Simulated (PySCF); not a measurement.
## What a change does: NMR shielding calculation on CH6OSi2

System: CH6OSi2, SMILES O=C[SiH2][SiH3].
Method of run 1: GIAO PBE0/6-31G* NMR shielding, non-relativistic, gas phase (PySCF 2.14.0).

The geometry comes from this level: PBE0-D3(BJ)/def2-SVP. Text and figures count atoms from 1; the logs count them from 0 in places.

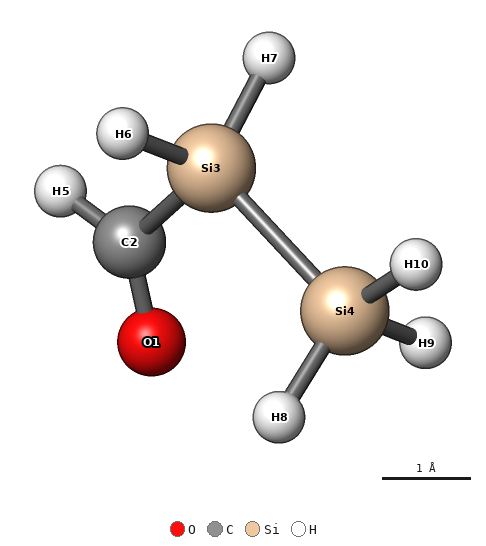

Fig. 1: The input geometry (ball-and-stick view, seen at a tilt; atoms are numbered from 1 in the order of the input). Bond lengths as drawn: C–H 1.13 Å, C–O 1.21 Å, C–Si 1.94 Å, H–Si 1.49 to 1.50 Å and Si–Si 2.34 Å.

## Input file, run 1
```
{"job": {"kind": "nmr", "xc": "PBE0", "basis": "6-31G*", "pop": true}, "charge": 0, "multiplicity": 1}
O      1.484914    -1.665627    -0.071546
C      1.778044    -0.498260    -0.152964
Si     0.407292     0.872259    -0.101965
Si    -1.592550    -0.309766     0.184768
H      2.858279    -0.199517    -0.261065
H      0.466223     1.650849    -1.379984
H      0.713657     1.814857     1.020837
H     -1.795945    -1.229305    -0.973270
H     -1.522999    -1.094919     1.452412
H     -2.746745     0.637939     0.261655
```

The first line tells a small driver script what to run in PySCF; the rest is the geometry in Å.

Launched with:
```bash
OMP_NUM_THREADS=1 python <driver script> task.json out
```

Hardware: 1 CPU thread, shared host.

## Output (run 1)
```
coarse grid: 9144 points
cycle   1  E = -695.4123398974  dE =  1.176e-01  |g| = 6.973e-01  |ddm| = 2.779e+00
cycle   2  E = -694.9874123893  dE =  4.249e-01  |g| = 1.590e+00  |ddm| = 2.004e+00
cycle   3  E = -695.5155076984  dE = -5.281e-01  |g| = 3.763e-02  |ddm| = 1.506e+00
cycle   4  E = -695.5157404696  dE = -2.328e-04  |g| = 2.886e-02  |ddm| = 7.654e-02
cycle   5  E = -695.5159580537  dE = -2.176e-04  |g| = 6.514e-03  |ddm| = 3.166e-02
cycle   6  E = -695.5159684687  dE = -1.041e-05  |g| = 1.567e-03  |ddm| = 9.517e-03
cycle   7  E = -695.5159689578  dE = -4.891e-07  |g| = 3.912e-04  |ddm| = 1.955e-03
final grid: 78504 points
cycle   8  E = -695.4669361988  dE =  4.213e-06  |g| = 8.225e-03  |ddm| = 1.070e-02
cycle   9  E = -695.4668908850  dE =  4.531e-05  |g| = 1.726e-02  |ddm| = 1.610e-02
cycle  10  E = -695.4669494818  dE = -5.860e-05  |g| = 5.145e-04  |ddm| = 1.161e-02
cycle  11  E = -695.4669495534  dE = -7.160e-08  |g| = 4.926e-05  |ddm| = 6.666e-04
cycle  12  E = -695.4669495542  dE = -7.799e-10  |g| = 1.314e-05  |ddm| = 8.504e-05
converged SCF energy = -695.4669495542

GIAO shielding tensors (ppm)
atom      isotropic    diamagn.    paramagn.     s11        s22        s33       span
  0 O     -514.030     396.042    -910.072  -1468.553   -473.240    399.703   1868.256
  1 C      -29.645     252.227    -281.871   -146.393    -52.932    110.391    256.784
  2 Si     457.665     883.258    -425.593    393.782    471.513    507.699    113.917
  3 Si     491.044     881.513    -390.469    483.938    494.298    494.895     10.957
  4 H       19.764      25.903      -6.139     14.139     20.264     24.888     10.748
  5 H       27.584      29.661      -2.077     24.846     26.151     31.755      6.909
  6 H       27.575      29.674      -2.099     24.808     26.135     31.782      6.975
  7 H       28.199      29.510      -1.311     25.571     25.821     33.206      7.634
  8 H       28.214      29.528      -1.315     25.601     25.841     33.200      7.598
  9 H       28.507      28.887      -0.380     25.547     26.344     33.629      8.081
```

Run 2 used a changed input.

## The two runs side by side

| quantity | run 1 | run 2 |
| --- | --- | --- |
| outcome | converged | converged |
| total energy (hartree) | −695.466950 | −695.561963 |
| HOMO (eV) | −6.97 | −7.19 |
| LUMO (eV) | −1.35 | −1.74 |
| dipole moment (D) | 1.89 | 2.01 |
| shielding of O1 (ppm) | −514.0 | −565.0 |
| shielding of C2 (ppm) | −29.6 | −55.9 |
| shielding of Si3 (ppm) | 457.7 | 417.5 |
| shielding of Si4 (ppm) | 491.0 | 454.6 |
| shielding of H5 (ppm) | 19.8 | 18.8 |
| shielding of H6 (ppm) | 27.6 | 26.9 |
| shielding of H7 (ppm) | 27.6 | 26.9 |
| SCF iterations | 12 | 13 |
| basis functions | 76 | 160 |
| wall time (shared host) | 5.1 s | 12 s |

Which change of the input explains these differences?

The change (lines with − go, lines with + come):
```diff
-"basis": "6-31G*"
+"basis": "6-311+G(2d,p)"
```

The total energy of run 2 is 59.6 kcal/mol lower, which measures the change of settings and not a stability. The HOMO goes from −6.97 to −7.19 eV. The LUMO goes from −1.35 to −1.74 eV. The dipole moment goes from 1.89 to 2.01 D. Of all shieldings, the largest change is that of O1, by −51.0 ppm. Diffuse functions give room to the loosely bound empty orbitals, which lowers the LUMO. The SCF takes 13 iterations against 12. The basis functions go from 76 to 160.

## Output (run 2)
```
coarse grid: 9144 points
cycle   1  E = -695.4523441365  dE =  1.001e-01  |g| = 7.170e-01  |ddm| = 2.332e+00
cycle   2  E = -694.9996028847  dE =  4.527e-01  |g| = 1.654e+00  |ddm| = 1.520e+00
cycle   3  E = -695.5526903107  dE = -5.531e-01  |g| = 5.349e-02  |ddm| = 1.170e+00
cycle   4  E = -695.5531307126  dE = -4.404e-04  |g| = 2.647e-02  |ddm| = 5.433e-02
cycle   5  E = -695.5532701040  dE = -1.394e-04  |g| = 8.138e-03  |ddm| = 2.316e-02
cycle   6  E = -695.5532871245  dE = -1.702e-05  |g| = 1.833e-03  |ddm| = 8.482e-03
cycle   7  E = -695.5532877754  dE = -6.508e-07  |g| = 5.315e-04  |ddm| = 1.624e-03
final grid: 78504 points
cycle   8  E = -695.5619476568  dE = -7.086e-06  |g| = 9.361e-03  |ddm| = 1.887e-02
cycle   9  E = -695.5618920944  dE =  5.556e-05  |g| = 1.961e-02  |ddm| = 1.361e-02
cycle  10  E = -695.5619625869  dE = -7.049e-05  |g| = 6.809e-04  |ddm| = 1.005e-02
cycle  11  E = -695.5619626801  dE = -9.326e-08  |g| = 1.728e-04  |ddm| = 5.935e-04
cycle  12  E = -695.5619626872  dE = -7.046e-09  |g| = 3.034e-05  |ddm| = 1.628e-04
cycle  13  E = -695.5619626874  dE = -2.484e-10  |g| = 6.852e-06  |ddm| = 3.216e-05
converged SCF energy = -695.5619626874

GIAO shielding tensors (ppm)
atom      isotropic    diamagn.    paramagn.     s11        s22        s33       span
  0 O     -564.989     389.177    -954.166  -1565.986   -518.259    389.278   1955.264
  1 C      -55.874     251.027    -306.901   -184.195    -82.105     98.678    282.873
  2 Si     417.457     881.151    -463.694    361.458    423.406    467.507    106.050
  3 Si     454.641     881.056    -426.415    449.361    456.879    457.684      8.324
  4 H       18.810      27.807      -8.996     12.652     19.840     23.939     11.287
  5 H       26.884      28.823      -1.939     24.339     25.506     30.806      6.467
  6 H       26.872      28.851      -1.979     24.299     25.490     30.827      6.528
  7 H       27.603      28.995      -1.392     25.111     25.255     32.442      7.331
  8 H       27.620      29.012      -1.393     25.141     25.277     32.441      7.301
  9 H       27.868      28.646      -0.778     25.155     25.626     32.822      7.667
```

Hardware used for the timed runs behind this: one thread of Arm Neoverse V1. The machines were shared with other jobs.
